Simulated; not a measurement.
**AlSiH₄OF: molecular dynamics (part 1 of 4)**

- system: AlSiH₄OF
- method: RHF/cc-pVDZ

It belongs to a series of runs on one base structure; here: dynamics from the highest image of the converged band. Figures and captions count atoms from 1; the log counts them from 0 in places.

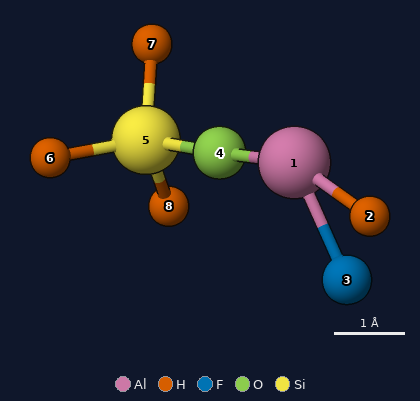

The starting structure (ball-and-stick view, seen at an oblique angle; atoms are numbered from 1 in the order of the input). Sticks mark near contacts. Bond lengths as drawn: Al–F 1.88 Å, Al–H 1.70 Å, Al–O 1.69 Å, H–Si 1.48 to 1.49 Å and O–Si 1.66 Å.

Input
```yaml
crystal:
  periodic: [false, false, false]
  atoms:
    - { symbol: Al, position_ang: [-0.092844, 0.232294, 0.610661] }
    - { symbol: H, position_ang: [1.534281, 0.634521, 0.888921] }
    - { symbol: F, position_ang: [1.614658, -0.229241, -0.016223] }
    - { symbol: O, position_ang: [-1.396995, -0.571601, -0.113346] }
    - { symbol: Si, position_ang: [-2.703508, -1.334867, -0.797209] }
    - { symbol: H, position_ang: [-3.033966, -2.553395, -0.015618] }
    - { symbol: H, position_ang: [-3.872981, -0.419205, -0.792028] }
    - { symbol: H, position_ang: [-2.389843, -1.718804, -2.196157] }
basis:
  gaussian: { orbitals: cc-pVDZ }
hamiltonian:
  xc: hf
md:
  timestep: 0.5
  n_steps: 200
  ensemble: nve
  temperature: 100.0
  initial_velocities: maxwell_boltzmann
  seed: 11007
```

Run on 1 thread of Arm Neoverse N1, 24 GiB of memory available, shared host.

Command:
```bash
dft run input.yaml --threads 1 --pin off --max-ram 2048MiB --backend cpu --events-out ev --progress --plain --runs-dir out
```

What the program printed
```
Engine: dft, aarch64-unknown-linux-gnu
Functional definition: HF
  exchange = exact_x
  correlation = 0
898 factors; integrals over basis functions are off by at most 3.3e-4 eV
mean field evaluation 1: about -19247.9742 eV, gradient 4.4e1 eV
mean field evaluation 2: about -19248.0423 eV, gradient 4.4e1 eV
mean field evaluation 4: about -19252.0880 eV, gradient 2.5e0 eV
mean field evaluation 8: about -19252.1393 eV, gradient 3.1e-1 eV
mean field -19252.13984110 eV, -707.5030895913 hartree, gradient 2.7e-5 eV, S^2 0.000000; 0 other end points of the search recorded, 0 dependent functions left out
the calculation of the forces begins
reference -19252.13984110 eV, -707.5030895913 hartree; 24, 24 occupied and 60, 60 virtual orbitals, 898 factors
md step     0: t =     0.00 fs  T =   100.0 K  F+E_penalty+E_count = -19252.13984110 eV  E_kin = 0.077556 eV  conserved = -19252.06228510 eV  (40 SCF iters)
these checks for a lower state are left out or cut short: starts, cluster_reference, orbital_swaps, neighbouring_geometries, increment
898 factors; integrals over basis functions are off by at most 3.3e-4 eV
mean field evaluation 16: about -19252.0217 eV, gradient 8.2e-1 eV
mean field -19252.13875652 eV, -707.5030497336 hartree, gradient 5.9e-6 eV, S^2 0.000000; 0 other end points of the search recorded, 0 dependent functions left out
the calculation of the forces begins
reference -19252.13875652 eV, -707.5030497336 hartree; 24, 24 occupied and 60, 60 virtual orbitals, 898 factors
md step     1: t =     0.50 fs  T =    98.6 K  F+E_penalty+E_count = -19252.13875652 eV  E_kin = 0.076479 eV  conserved = -19252.06227762 eV  (40 SCF iters)
[... from here on the SCF iterations and repeated set-up lines of each step are left out, up to the last step ...]
md step     2: t =     1.00 fs  T =    94.7 K  F+E_penalty+E_count = -19252.13570105 eV  E_kin = 0.073448 eV  conserved = -19252.06225307 eV  (40 SCF iters)
md step     3: t =     1.50 fs  T =    88.8 K  F+E_penalty+E_count = -19252.13106955 eV  E_kin = 0.068854 eV  conserved = -19252.06221520 eV  (40 SCF iters)
md step     4: t =     2.00 fs  T =    81.6 K  F+E_penalty+E_count = -19252.12546660 eV  E_kin = 0.063297 eV  conserved = -19252.06217006 eV  (39 SCF iters)
md step     5: t =     2.50 fs  T =    74.1 K  F+E_penalty+E_count = -19252.11961227 eV  E_kin = 0.057488 eV  conserved = -19252.06212439 eV  (39 SCF iters)
md step     6: t =     3.00 fs  T =    67.2 K  F+E_penalty+E_count = -19252.11423204 eV  E_kin = 0.052147 eV  conserved = -19252.06208510 eV  (40 SCF iters)
md step     7: t =     3.50 fs  T =    61.8 K  F+E_penalty+E_count = -19252.10994966 eV  E_kin = 0.047892 eV  conserved = -19252.06205735 eV  (37 SCF iters)
md step     8: t =     4.00 fs  T =    58.2 K  F+E_penalty+E_count = -19252.10720648 eV  E_kin = 0.045163 eV  conserved = -19252.06204352 eV  (38 SCF iters)
md step     9: t =     4.50 fs  T =    57.0 K  F+E_penalty+E_count = -19252.10622388 eV  E_kin = 0.044181 eV  conserved = -19252.06204271 eV  (38 SCF iters)
md step    10: t =     5.00 fs  T =    58.0 K  F+E_penalty+E_count = -19252.10701788 eV  E_kin = 0.044967 eV  conserved = -19252.06205077 eV  (39 SCF iters)
md step    11: t =     5.50 fs  T =    61.1 K  F+E_penalty+E_count = -19252.10946518 eV  E_kin = 0.047404 eV  conserved = -19252.06206074 eV  (38 SCF iters)
md step    12: t =     6.00 fs  T =    66.2 K  F+E_penalty+E_count = -19252.11341197 eV  E_kin = 0.051348 eV  conserved = -19252.06206447 eV  (40 SCF iters)
md step    13: t =     6.50 fs  T =    73.2 K  F+E_penalty+E_count = -19252.11880826 eV  E_kin = 0.056755 eV  conserved = -19252.06205281 eV  (40 SCF iters)
md step    14: t =     7.00 fs  T =    82.3 K  F+E_penalty+E_count = -19252.12585383 eV  E_kin = 0.063837 eV  conserved = -19252.06201710 eV  (40 SCF iters)
md step    15: t =     7.50 fs  T =    94.4 K  F+E_penalty+E_count = -19252.13513806 eV  E_kin = 0.073188 eV  conserved = -19252.06195008 eV  (39 SCF iters)
md step    16: t =     8.00 fs  T =   110.8 K  F+E_penalty+E_count = -19252.14776034 eV  E_kin = 0.085914 eV  conserved = -19252.06184664 eV  (40 SCF iters)
md step    17: t =     8.50 fs  T =   133.7 K  F+E_penalty+E_count = -19252.16541845 eV  E_kin = 0.103714 eV  conserved = -19252.06170484 eV  (39 SCF iters)
md step    18: t =     9.00 fs  T =   166.2 K  F+E_penalty+E_count = -19252.19045058 eV  E_kin = 0.128923 eV  conserved = -19252.06152729 eV  (40 SCF iters)
md step    19: t =     9.50 fs  T =   212.1 K  F+E_penalty+E_count = -19252.22581237 eV  E_kin = 0.164490 eV  conserved = -19252.06132226 eV  (39 SCF iters)
md step    20: t =    10.00 fs  T =   275.8 K  F+E_penalty+E_count = -19252.27496790 eV  E_kin = 0.213862 eV  conserved = -19252.06110627 eV  (65 SCF iters)
md step    21: t =    10.50 fs  T =   362.0 K  F+E_penalty+E_count = -19252.34166600 eV  E_kin = 0.280761 eV  conserved = -19252.06090474 eV  (37 SCF iters)
md step    22: t =    11.00 fs  T =   475.6 K  F+E_penalty+E_count = -19252.42958498 eV  E_kin = 0.368833 eV  conserved = -19252.06075150 eV  (37 SCF iters)
md step    23: t =    11.50 fs  T =   620.4 K  F+E_penalty+E_count = -19252.54184986 eV  E_kin = 0.481165 eV  conserved = -19252.06068488 eV  (36 SCF iters)
md step    24: t =    12.00 fs  T =   799.1 K  F+E_penalty+E_count = -19252.68047371 eV  E_kin = 0.619734 eV  conserved = -19252.06073955 eV  (36 SCF iters)
md step    25: t =    12.50 fs  T =  1012.0 K  F+E_penalty+E_count = -19252.84583264 eV  E_kin = 0.784897 eV  conserved = -19252.06093570 eV  (36 SCF iters)
md step    26: t =    13.00 fs  T =  1257.2 K  F+E_penalty+E_count = -19253.03632234 eV  E_kin = 0.975051 eV  conserved = -19252.06127105 eV  (37 SCF iters)
md step    27: t =    13.50 fs  T =  1530.0 K  F+E_penalty+E_count = -19253.24831942 eV  E_kin = 1.186600 eV  conserved = -19252.06171939 eV  (36 SCF iters)
md step    28: t =    14.00 fs  T =  1823.5 K  F+E_penalty+E_count = -19253.47647900 eV  E_kin = 1.414239 eV  conserved = -19252.06223996 eV  (36 SCF iters)
md step    29: t =    14.50 fs  T =  2129.4 K  F+E_penalty+E_count = -19253.71426906 eV  E_kin = 1.651479 eV  conserved = -19252.06278986 eV  (36 SCF iters)
md step    30: t =    15.00 fs  T =  2438.5 K  F+E_penalty+E_count = -19253.95457454 eV  E_kin = 1.891240 eV  conserved = -19252.06333458 eV  (36 SCF iters)
md step    31: t =    15.50 fs  T =  2741.7 K  F+E_penalty+E_count = -19254.19022802 eV  E_kin = 2.126379 eV  conserved = -19252.06384916 eV  (36 SCF iters)
md step    32: t =    16.00 fs  T =  3030.2 K  F+E_penalty+E_count = -19254.41442790 eV  E_kin = 2.350115 eV  conserved = -19252.06431320 eV  (36 SCF iters)
md step    33: t =    16.50 fs  T =  3296.2 K  F+E_penalty+E_count = -19254.62107760 eV  E_kin = 2.556370 eV  conserved = -19252.06470783 eV  (35 SCF iters)
md step    34: t =    17.00 fs  T =  3533.0 K  F+E_penalty+E_count = -19254.80506942 eV  E_kin = 2.740050 eV  conserved = -19252.06501914 eV  (36 SCF iters)
md step    35: t =    17.50 fs  T =  3735.7 K  F+E_penalty+E_count = -19254.96248496 eV  E_kin = 2.897245 eV  conserved = -19252.06524000 eV  (36 SCF iters)
md step    36: t =    18.00 fs  T =  3900.8 K  F+E_penalty+E_count = -19255.09068881 eV  E_kin = 3.025319 eV  conserved = -19252.06536965 eV  (36 SCF iters)
md step    37: t =    18.50 fs  T =  4026.6 K  F+E_penalty+E_count = -19255.18832059 eV  E_kin = 3.122908 eV  conserved = -19252.06541293 eV  (36 SCF iters)
md step    38: t =    19.00 fs  T =  4112.9 K  F+E_penalty+E_count = -19255.25520155 eV  E_kin = 3.189821 eV  conserved = -19252.06538048 eV  (37 SCF iters)
md step    39: t =    19.50 fs  T =  4160.7 K  F+E_penalty+E_count = -19255.29216850 eV  E_kin = 3.226882 eV  conserved = -19252.06528671 eV  (37 SCF iters)
md step    40: t =    20.00 fs  T =  4172.1 K  F+E_penalty+E_count = -19255.30085791 eV  E_kin = 3.235714 eV  conserved = -19252.06514414 eV  (32 SCF iters)
md step    41: t =    20.50 fs  T =  4149.9 K  F+E_penalty+E_count = -19255.28349576 eV  E_kin = 3.218522 eV  conserved = -19252.06497423 eV  (33 SCF iters)
md step    42: t =    21.00 fs  T =  4097.5 K  F+E_penalty+E_count = -19255.24267375 eV  E_kin = 3.177894 eV  conserved = -19252.06477948 eV  (33 SCF iters)
md step    43: t =    21.50 fs  T =  4018.6 K  F+E_penalty+E_count = -19255.18123223 eV  E_kin = 3.116656 eV  conserved = -19252.06457642 eV  (32 SCF iters)
md step    44: t =    22.00 fs  T =  3916.9 K  F+E_penalty+E_count = -19255.10213105 eV  E_kin = 3.037761 eV  conserved = -19252.06437024 eV  (32 SCF iters)
md step    45: t =    22.50 fs  T =  3796.3 K  F+E_penalty+E_count = -19255.00838740 eV  E_kin = 2.944225 eV  conserved = -19252.06416266 eV  (32 SCF iters)
md step    46: t =    23.00 fs  T =  3660.7 K  F+E_penalty+E_count = -19254.90302992 eV  E_kin = 2.839073 eV  conserved = -19252.06395700 eV  (32 SCF iters)
md step    47: t =    23.50 fs  T =  3514.0 K  F+E_penalty+E_count = -19254.78905196 eV  E_kin = 2.725295 eV  conserved = -19252.06375732 eV  (36 SCF iters)
md step    48: t =    24.00 fs  T =  3359.9 K  F+E_penalty+E_count = -19254.66936108 eV  E_kin = 2.605794 eV  conserved = -19252.06356744 eV  (34 SCF iters)
md step    49: t =    24.50 fs  T =  3202.0 K  F+E_penalty+E_count = -19254.54672371 eV  E_kin = 2.483333 eV  conserved = -19252.06339114 eV  (33 SCF iters)
md step    50: t =    25.00 fs  T =  3043.6 K  F+E_penalty+E_count = -19254.42370738 eV  E_kin = 2.360475 eV  conserved = -19252.06323214 eV  (33 SCF iters)
md step    51: t =    25.50 fs  T =  2887.6 K  F+E_penalty+E_count = -19254.30262766 eV  E_kin = 2.239535 eV  conserved = -19252.06309297 eV  (33 SCF iters)
md step    52: t =    26.00 fs  T =  2736.8 K  F+E_penalty+E_count = -19254.18551096 eV  E_kin = 2.122536 eV  conserved = -19252.06297472 eV  (33 SCF iters)
md step    53: t =    26.50 fs  T =  2593.2 K  F+E_penalty+E_count = -19254.07407946 eV  E_kin = 2.011203 eV  conserved = -19252.06287665 eV  (33 SCF iters)
md step    54: t =    27.00 fs  T =  2458.8 K  F+E_penalty+E_count = -19253.96976166 eV  E_kin = 1.906964 eV  conserved = -19252.06279768 eV  (34 SCF iters)
md step    55: t =    27.50 fs  T =  2335.1 K  F+E_penalty+E_count = -19253.87371889 eV  E_kin = 1.810984 eV  conserved = -19252.06273520 eV  (34 SCF iters)
md step    56: t =    28.00 fs  T =  2223.2 K  F+E_penalty+E_count = -19253.78688247 eV  E_kin = 1.724195 eV  conserved = -19252.06268784 eV  (34 SCF iters)
md step    57: t =    28.50 fs  T =  2124.0 K  F+E_penalty+E_count = -19253.70998061 eV  E_kin = 1.647325 eV  conserved = -19252.06265548 eV  (34 SCF iters)
md step    58: t =    29.00 fs  T =  2038.4 K  F+E_penalty+E_count = -19253.64354425 eV  E_kin = 1.580904 eV  conserved = -19252.06264002 eV  (56 SCF iters)
md step    59: t =    29.50 fs  T =  1966.6 K  F+E_penalty+E_count = -19253.58787978 eV  E_kin = 1.525233 eV  conserved = -19252.06264636 eV  (33 SCF iters)
md step    60: t =    30.00 fs  T =  1908.7 K  F+E_penalty+E_count = -19253.54299750 eV  E_kin = 1.480315 eV  conserved = -19252.06268207 eV  (33 SCF iters)
md step    61: t =    30.50 fs  T =  1864.1 K  F+E_penalty+E_count = -19253.50849172 eV  E_kin = 1.445732 eV  conserved = -19252.06275938 eV  (34 SCF iters)
md step    62: t =    31.00 fs  T =  1831.5 K  F+E_penalty+E_count = -19253.48336149 eV  E_kin = 1.420467 eV  conserved = -19252.06289493 eV  (33 SCF iters)
md step    63: t =    31.50 fs  T =  1808.6 K  F+E_penalty+E_count = -19253.46577479 eV  E_kin = 1.402667 eV  conserved = -19252.06310818 eV  (34 SCF iters)
md step    64: t =    32.00 fs  T =  1791.5 K  F+E_penalty+E_count = -19253.45280103 eV  E_kin = 1.389383 eV  conserved = -19252.06341845 eV  (34 SCF iters)
md step    65: t =    32.50 fs  T =  1774.6 K  F+E_penalty+E_count = -19253.44016843 eV  E_kin = 1.376331 eV  conserved = -19252.06383775 eV  (34 SCF iters)
md step    66: t =    33.00 fs  T =  1750.7 K  F+E_penalty+E_count = -19253.42214832 eV  E_kin = 1.357787 eV  conserved = -19252.06436139 eV  (33 SCF iters)
md step    67: t =    33.50 fs  T =  1710.7 K  F+E_penalty+E_count = -19253.39171325 eV  E_kin = 1.326757 eV  conserved = -19252.06495592 eV  (34 SCF iters)
md step    68: t =    34.00 fs  T =  1644.8 K  F+E_penalty+E_count = -19253.34117896 eV  E_kin = 1.275643 eV  conserved = -19252.06553612 eV  (34 SCF iters)
md step    69: t =    34.50 fs  T =  1544.3 K  F+E_penalty+E_count = -19253.26365467 eV  E_kin = 1.197716 eV  conserved = -19252.06593916 eV  (34 SCF iters)
md step    70: t =    35.00 fs  T =  1405.1 K  F+E_penalty+E_count = -19253.15566073 eV  E_kin = 1.089752 eV  conserved = -19252.06590834 eV  (34 SCF iters)
md step    71: t =    35.50 fs  T =  1232.5 K  F+E_penalty+E_count = -19253.02101873 eV  E_kin = 0.955882 eV  conserved = -19252.06513708 eV  (34 SCF iters)
md step    72: t =    36.00 fs  T =  1046.7 K  F+E_penalty+E_count = -19252.87519581 eV  E_kin = 0.811772 eV  conserved = -19252.06342336 eV  (34 SCF iters)
md step    73: t =    36.50 fs  T =   885.5 K  F+E_penalty+E_count = -19252.74768256 eV  E_kin = 0.686746 eV  conserved = -19252.06093613 eV  (34 SCF iters)
md step    74: t =    37.00 fs  T =   799.6 K  F+E_penalty+E_count = -19252.67859725 eV  E_kin = 0.620170 eV  conserved = -19252.05842676 eV  (34 SCF iters)
md step    75: t =    37.50 fs  T =   837.9 K  F+E_penalty+E_count = -19252.70689215 eV  E_kin = 0.649828 eV  conserved = -19252.05706439 eV  (34 SCF iters)
md step    76: t =    38.00 fs  T =  1025.6 K  F+E_penalty+E_count = -19252.85315515 eV  E_kin = 0.795409 eV  conserved = -19252.05774567 eV  (33 SCF iters)
md step    77: t =    38.50 fs  T =  1349.5 K  F+E_penalty+E_count = -19253.10697586 eV  E_kin = 1.046604 eV  conserved = -19252.06037212 eV  (34 SCF iters)
md step    78: t =    39.00 fs  T =  1759.8 K  F+E_penalty+E_count = -19253.42867726 eV  E_kin = 1.364816 eV  conserved = -19252.06386119 eV  (34 SCF iters)
md step    79: t =    39.50 fs  T =  2189.5 K  F+E_penalty+E_count = -19253.76497583 eV  E_kin = 1.698061 eV  conserved = -19252.06691530 eV  (34 SCF iters)
md step    80: t =    40.00 fs  T =  2577.7 K  F+E_penalty+E_count = -19254.06789227 eV  E_kin = 1.999127 eV  conserved = -19252.06876500 eV  (34 SCF iters)
md step    81: t =    40.50 fs  T =  2884.5 K  F+E_penalty+E_count = -19254.30642154 eV  E_kin = 2.237080 eV  conserved = -19252.06934190 eV  (33 SCF iters)
md step    82: t =    41.00 fs  T =  3093.5 K  F+E_penalty+E_count = -19254.46823328 eV  E_kin = 2.399233 eV  conserved = -19252.06900066 eV  (33 SCF iters)
md step    83: t =    41.50 fs  T =  3206.6 K  F+E_penalty+E_count = -19254.55505045 eV  E_kin = 2.486881 eV  conserved = -19252.06816974 eV  (34 SCF iters)
md step    84: t =    42.00 fs  T =  3235.6 K  F+E_penalty+E_count = -19254.57657272 eV  E_kin = 2.509409 eV  conserved = -19252.06716421 eV  (33 SCF iters)
md step    85: t =    42.50 fs  T =  3197.2 K  F+E_penalty+E_count = -19254.54575196 eV  E_kin = 2.479588 eV  conserved = -19252.06616440 eV  (33 SCF iters)
md step    86: t =    43.00 fs  T =  3108.3 K  F+E_penalty+E_count = -19254.47594939 eV  E_kin = 2.410691 eV  conserved = -19252.06525860 eV  (33 SCF iters)
md step    87: t =    43.50 fs  T =  2984.9 K  F+E_penalty+E_count = -19254.37948305 eV  E_kin = 2.315001 eV  conserved = -19252.06448250 eV  (33 SCF iters)
md step    88: t =    44.00 fs  T =  2840.8 K  F+E_penalty+E_count = -19254.26701434 eV  E_kin = 2.203173 eV  conserved = -19252.06384113 eV  (33 SCF iters)
md step    89: t =    44.50 fs  T =  2687.2 K  F+E_penalty+E_count = -19254.14741448 eV  E_kin = 2.084091 eV  conserved = -19252.06332331 eV  (35 SCF iters)
md step    90: t =    45.00 fs  T =  2533.6 K  F+E_penalty+E_count = -19254.02787906 eV  E_kin = 1.964966 eV  conserved = -19252.06291306 eV  (35 SCF iters)
md step    91: t =    45.50 fs  T =  2387.4 K  F+E_penalty+E_count = -19253.91413212 eV  E_kin = 1.851538 eV  conserved = -19252.06259396 eV  (36 SCF iters)
md step    92: t =    46.00 fs  T =  2254.2 K  F+E_penalty+E_count = -19253.81063454 eV  E_kin = 1.748282 eV  conserved = -19252.06235270 eV  (54 SCF iters)
md step    93: t =    46.50 fs  T =  2138.6 K  F+E_penalty+E_count = -19253.72075495 eV  E_kin = 1.658577 eV  conserved = -19252.06217844 eV  (32 SCF iters)
md step    94: t =    47.00 fs  T =  2043.5 K  F+E_penalty+E_count = -19253.64690668 eV  E_kin = 1.584844 eV  conserved = -19252.06206290 eV  (32 SCF iters)
md step    95: t =    47.50 fs  T =  1971.0 K  F+E_penalty+E_count = -19253.59066263 eV  E_kin = 1.528665 eV  conserved = -19252.06199783 eV  (32 SCF iters)
md step    96: t =    48.00 fs  T =  1922.3 K  F+E_penalty+E_count = -19253.55287080 eV  E_kin = 1.490896 eV  conserved = -19252.06197447 eV  (33 SCF iters)
md step    97: t =    48.50 fs  T =  1897.7 K  F+E_penalty+E_count = -19253.53378143 eV  E_kin = 1.471798 eV  conserved = -19252.06198318 eV  (33 SCF iters)
md step    98: t =    49.00 fs  T =  1896.9 K  F+E_penalty+E_count = -19253.53318994 eV  E_kin = 1.471176 eV  conserved = -19252.06201435 eV  (33 SCF iters)
md step    99: t =    49.50 fs  T =  1919.3 K  F+E_penalty+E_count = -19253.55058761 eV  E_kin = 1.488529 eV  conserved = -19252.06205840 eV  (32 SCF iters)
md step   100: t =    50.00 fs  T =  1964.0 K  F+E_penalty+E_count = -19253.58530930 eV  E_kin = 1.523202 eV  conserved = -19252.06210753 eV  (32 SCF iters)
md step   101: t =    50.50 fs  T =  2030.1 K  F+E_penalty+E_count = -19253.63665793 eV  E_kin = 1.574502 eV  conserved = -19252.06215621 eV  (32 SCF iters)
md step   102: t =    51.00 fs  T =  2116.9 K  F+E_penalty+E_count = -19253.70398974 eV  E_kin = 1.641787 eV  conserved = -19252.06220314 eV  (33 SCF iters)
md step   103: t =    51.50 fs  T =  2223.5 K  F+E_penalty+E_count = -19253.78673981 eV  E_kin = 1.724488 eV  conserved = -19252.06225180 eV  (32 SCF iters)
md step   104: t =    52.00 fs  T =  2349.3 K  F+E_penalty+E_count = -19253.88437326 eV  E_kin = 1.822062 eV  conserved = -19252.06231149 eV  (32 SCF iters)
md step   105: t =    52.50 fs  T =  2493.5 K  F+E_penalty+E_count = -19253.99624774 eV  E_kin = 1.933850 eV  conserved = -19252.06239766 eV  (32 SCF iters)
md step   106: t =    53.00 fs  T =  2654.7 K  F+E_penalty+E_count = -19254.12137952 eV  E_kin = 2.058847 eV  conserved = -19252.06253288 eV  (33 SCF iters)
md step   107: t =    53.50 fs  T =  2830.7 K  F+E_penalty+E_count = -19254.25810793 eV  E_kin = 2.195362 eV  conserved = -19252.06274579 eV  (33 SCF iters)
```

Run time: the run behind this (8 atoms in its input) took 8.6 min of wall time on one thread of Arm Neoverse N1. The machine was shared with other jobs. The program was a development build.
